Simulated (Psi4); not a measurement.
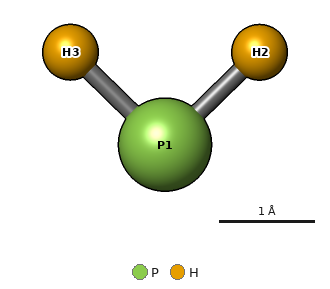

The input geometry (ball-and-stick view, seen on its broad side; atoms are numbered from 1 in the order of the input).

PH2: single-point calculation

System: PH2, multiplicity 2, SMILES [PH2].
Method: TPSSh/def2-SVP, UKS (Psi4 1.11).

The geometry comes from this level: GFN2-xTB.

**Input (h2p.dat)**
```
memory 1600 mb

molecule {
  0 2
  P      0.514470    -0.302750     0.252680
  H      0.111510     1.027360     0.172420
  H     -0.625980    -0.724620    -0.425100
  units angstrom
  symmetry c1
}

set basis def2-SVP
set reference uks
set scf_type df
set diis false
set scf_initial_accelerator none
set maxiter 80

energy("tpssh")
```

Run on 1 thread of Intel Xeon @ 2.60GHz (Ice Lake), 24 GiB of memory available, shared host.

Command:
```bash
psi4 h2p.dat h2p.out -n 1
```

**Output**
```
Psi4 1.11 release

   => Loading Basis Set <=

    Name: DEF2-SVP
    Role: ORBITAL
    Keyword: BASIS

         ---------------------------------------------------------
                                   SCF
                              UKS Reference
                        1 Threads,   1525 MiB Core
         ---------------------------------------------------------

  ==> Geometry <==

    Molecular point group: c1
    Full point group: Cs

    Geometry (in Angstrom), charge = 0, multiplicity = 2:

       Center              X                  Y                   Z               Mass
    ------------   -----------------  -----------------  -----------------  -----------------
         P            0.052466187497    -0.027869368879    -0.000000000000    30.973761998420
         H           -0.338864029108     1.308121537853     0.000000000000     1.007825032230
         H           -1.273593642147    -0.451604611696     0.000000000000     1.007825032230

  Running in c1 symmetry.

  Rotational constants: A =      9.42197  B =      8.42582  C =      4.44805 [cm^-1]
  Rotational constants: A = 282463.67702  B = 252599.59585  C = 133349.10893 [MHz]
  Nuclear repulsion =   11.669271134122123

  Charge       = 0
  Multiplicity = 2
  Electrons    = 17
  Nalpha       = 9
  Nbeta        = 8

  ==> Algorithm <==

  SCF Algorithm Type is DF.
  DIIS disabled.
  MOM disabled.
  Fractional occupation disabled.
  Guess Type is SAD.
  Energy threshold   = 1.00e-06
  Density threshold  = 1.00e-06
  Integral threshold = 1.00e-12

  ==> Primary Basis <==

  Basis Set: DEF2-SVP
    Blend: DEF2-SVP
    Number of shells: 14
    Number of basis functions: 28
    Number of Cartesian functions: 29
    Spherical Harmonics?: true
    Max angular momentum: 2

  ==> DFT Potential <==

   => LibXC <=

    Version 7.1.2

   => Composite Functional: TPSSH <=

    TPSSh Hyb-GGA Exchange-Correlation Functional

    Deriv               =              1
    GGA                 =           TRUE
    Meta                =           TRUE

    Exchange Hybrid     =           TRUE
    MP2 Hybrid          =          FALSE

   => Exchange Functionals <=

    0.9000   Tao, Perdew, Staroverov & Scuseria

   => Exact (HF) Exchange <=

    0.1000               HF

   => Correlation Functionals <=

    1.0000   Tao, Perdew, Staroverov & Scuseria

   => LibXC Density Thresholds  <==

    XC_HYB_MGGA_XC_TPSSH:  1.00E-15

   => Molecular Quadrature <=

    Radial Scheme          =       TREUTLER
    Pruning Scheme         =           NONE
    Nuclear Scheme         =       TREUTLER

    Blocking Scheme        =         OCTREE
    BS radius alpha        =              1
    Pruning alpha          =              1
    Radial Points          =             75
    Spherical Points       =            302
    Total Points           =          65054
    Total Blocks           =            549
    Max Points             =            256
    Max Functions          =             28
    Weights Tolerance      =       1.00E-15

   => Loading Basis Set <=

    Name: (DEF2-SVP AUX)
    Role: JKFIT
    Keyword: DF_BASIS_SCF

  ==> Integral Setup <==

  DFHelper Memory: AOs need 0.001 GiB; user supplied 0.992 GiB.
  SCF_SUBTYPE=INCORE selected. In-core MEM_DF algorithm will be used.
  Using in-core AOs.

  ==> MemDFJK: Density-Fitted J/K Matrices <==

    J tasked:                   Yes
    K tasked:                   Yes
    wK tasked:                   No
    Memory [MiB]:              1015
    Algorithm:                 Core
    Schwarz Cutoff:           1E-12
    Mask sparsity (%):       0.0000
    Fitting Condition:        1E-10

   => Auxiliary Basis Set <=

  Basis Set: (DEF2-SVP AUX)
    Blend: DEF2-UNIVERSAL-JKFIT
    Number of shells: 50
    Number of basis functions: 164
    Number of Cartesian functions: 195
    Spherical Harmonics?: true
    Max angular momentum: 4

  Cached 100.0% of DFT collocation blocks in 0.126 [GiB].

  Minimum eigenvalue in the overlap matrix is 2.7753686075E-02.
  Reciprocal condition number of the overlap matrix is 7.5442746630E-03.
    Using symmetric orthogonalization.

  ==> Pre-Iterations <==

  SCF Guess: Superposition of Atomic Densities via on-the-fly atomic UHF (no occupation information).

   -------------------------
    Irrep   Nso     Nmo
   -------------------------
     A         28      28
   -------------------------
    Total      28      28
   -------------------------

  ==> Iterations <==

                           Total Energy        Delta E     RMS |[F,P]|

   @DF-UKS iter SAD:  -342.14544293239925   -3.42145e+02   0.00000e+00
   @DF-UKS iter   1:  -342.39533906554317   -2.49896e-01   6.04941e-03
   @DF-UKS iter   2:  -342.40886012971691   -1.35211e-02   3.67748e-03
   @DF-UKS iter   3:  -342.41258046572165   -3.72034e-03   2.45416e-03
   @DF-UKS iter   4:  -342.41404223535369   -1.46177e-03   1.76734e-03
   @DF-UKS iter   5:  -342.41472820246832   -6.85967e-04   1.33938e-03
   @DF-UKS iter   6:  -342.41510885526316   -3.80653e-04   1.04079e-03
   @DF-UKS iter   7:  -342.41533053873627   -2.21683e-04   8.27076e-04
   @DF-UKS iter   8:  -342.41547219706933   -1.41658e-04   6.59375e-04
   @DF-UKS iter   9:  -342.41556113009216   -8.89330e-05   5.30912e-04
   @DF-UKS iter  10:  -342.41561969880945   -5.85687e-05   4.26692e-04
   @DF-UKS iter  11:  -342.41565727372017   -3.75749e-05   3.44723e-04
   @DF-UKS iter  12:  -342.41568207196315   -2.47982e-05   2.77873e-04
   @DF-UKS iter  13:  -342.41569810681926   -1.60349e-05   2.24675e-04
   @DF-UKS iter  14:  -342.41570866346405   -1.05566e-05   1.81340e-04
   @DF-UKS iter  15:  -342.41571551618489   -6.85272e-06   1.46642e-04
   @DF-UKS iter  16:  -342.41572001691486   -4.50073e-06   1.18434e-04
   @DF-UKS iter  17:  -342.41572294529846   -2.92838e-06   9.57680e-05
   @DF-UKS iter  18:  -342.41572486527002   -1.91997e-06   7.73734e-05
   @DF-UKS iter  19:  -342.41572611633984   -1.25107e-06   6.25603e-05
   @DF-UKS iter  20:  -342.41572693563552   -8.19296e-07   5.05542e-05
   @DF-UKS iter  21:  -342.41572747000839   -5.34373e-07   4.08726e-05
   @DF-UKS iter  22:  -342.41572781968631   -3.49678e-07   3.30325e-05
   @DF-UKS iter  23:  -342.41572804790110   -2.28215e-07   2.67049e-05
   @DF-UKS iter  24:  -342.41572819716282   -1.49262e-07   2.15840e-05
   @DF-UKS iter  25:  -342.41572829461740   -9.74546e-08   1.74488e-05
   @DF-UKS iter  26:  -342.41572835833517   -6.37178e-08   1.41034e-05
   @DF-UKS iter  27:  -342.41572839994825   -4.16131e-08   1.14010e-05
   @DF-UKS iter  28:  -342.41572842715033   -2.72021e-08   9.21546e-06
   @DF-UKS iter  29:  -342.41572844491856   -1.77682e-08   7.44952e-06
   @DF-UKS iter  30:  -342.41572845653172   -1.16132e-08   6.02155e-06
   @DF-UKS iter  31:  -342.41572846411810   -7.58638e-09   4.86759e-06
   @DF-UKS iter  32:  -342.41572846907621   -4.95811e-09   3.93459e-06
   @DF-UKS iter  33:  -342.41572847231538   -3.23917e-09   3.18054e-06
   @DF-UKS iter  34:  -342.41572847443211   -2.11674e-09   2.57093e-06
   @DF-UKS iter  35:  -342.41572847581523   -1.38311e-09   2.07821e-06
   @DF-UKS iter  36:  -342.41572847671910   -9.03867e-10   1.67989e-06
   @DF-UKS iter  37:  -342.41572847730941   -5.90319e-10   1.35793e-06
   @DF-UKS iter  38:  -342.41572847769521   -3.85796e-10   1.09766e-06
   @DF-UKS iter  39:  -342.41572847794748   -2.52271e-10   8.87291e-07
  Energy and wave function converged.

  ==> Post-Iterations <==

   Electrons on quadrature grid:
      Nalpha   =    9.0000008730 ; deviation = 8.730e-07
      Nbeta    =    8.0000009755 ; deviation = 9.755e-07
      Ntotal   =   17.0000018486 ; deviation = 1.849e-06

   @Spin Contamination Metric:   5.555046765E-03
   @S^2 Expected:                7.500000000E-01
   @S^2 Observed:                7.555550468E-01
   @S   Expected:                5.000000000E-01
   @S   Observed:                5.000000000E-01

    Orbital Energies [Eh]
    ---------------------

    Alpha Occupied:

       1A    -76.922398     2A     -6.494431     3A     -4.653187
       4A     -4.647159     5A     -4.643629     6A     -0.623598
       7A     -0.379520     8A     -0.297128     9A     -0.240806

    Alpha Virtual:

      10A      0.031777    11A      0.059847    12A      0.275867
      13A      0.319734    14A      0.377708    15A      0.491486
      16A      0.492075    17A      0.499109    18A      0.535668
      19A      0.644508    20A      0.657914    21A      0.806237
      22A      0.970830    23A      1.491458    24A      1.518012
      25A      1.616929    26A      1.697476    27A      2.166741
      28A      2.218207

    Beta Occupied:

       1A    -76.918268     2A     -6.490219     3A     -4.644517
       4A     -4.641242     5A     -4.639845     6A     -0.593063
       7A     -0.374234     8A     -0.281448

    Beta Virtual:

       9A     -0.125853    10A      0.041113    11A      0.078726
      12A      0.304149    13A      0.322185    14A      0.407061
      15A      0.508889    16A      0.550947    17A      0.558017
      18A      0.585468    19A      0.657691    20A      0.677024
      21A      0.856323    22A      0.995859    23A      1.504415
      24A      1.536567    25A      1.638584    26A      1.710139
      27A      2.187111    28A      2.241744

    Final Occupation by Irrep:
              A
    DOCC [     8 ]
    SOCC [     1 ]
    NA   [     9 ]
    NB   [     8 ]

  @DF-UKS Final Energy:  -342.41572847794748

   => Energetics <=

    Nuclear Repulsion Energy =             11.6692711341221234
    One-Electron Energy =                -495.9447844673173904
    Two-Electron Energy =                 163.5018873931065002
    DFT Exchange-Correlation Energy =     -21.6421025378587828
    Empirical Dispersion Energy =           0.0000000000000000
    VV10 Nonlocal Energy =                  0.0000000000000000
    Total Energy =                       -342.4157284779475390

  UHF NO Occupations:
  HONO-2 :    7  A 1.9997296
  HONO-1 :    8  A 1.9975741
  HONO-0 :    9  A 1.0000000
  LUNO+0 :   10  A 0.0024259
  LUNO+1 :   11  A 0.0002704
  LUNO+2 :   12  A 0.0000838
  LUNO+3 :   13  A 0.0000002

Computation Completed

Properties will be evaluated at   0.000000,   0.000000,   0.000000 [a0]

Properties computed using the SCF density matrix

 Multipole Moments:

 ------------------------------------------------------------------------------------
     Multipole            Electronic (a.u.)      Nuclear  (a.u.)        Total (a.u.)
 ------------------------------------------------------------------------------------

 L = 1.  Multiply by 2.5417464519 to convert [e a0] to [Debye]
 Dipole X            :          1.2541026           -1.5599025           -0.3057999
 Dipole Y            :         -0.6661688            0.8286003            0.1624315
 Dipole Z            :         -0.0000000            0.0000000           -0.0000000
 Magnitude           :                                                    0.3462623

 ------------------------------------------------------------------------------------

	total time  =         19 seconds =       0.32 minutes

    Psi4 run time: 0:00:18.89
```

**Results in brief**

- outcome: converged
- total energy: −342.415728 hartree
- basis functions: 28
- ⟨S²⟩: 0.756
- dipole moment: 0.88 D
- wall time: 20 s
- peak memory: 0.29 GiB
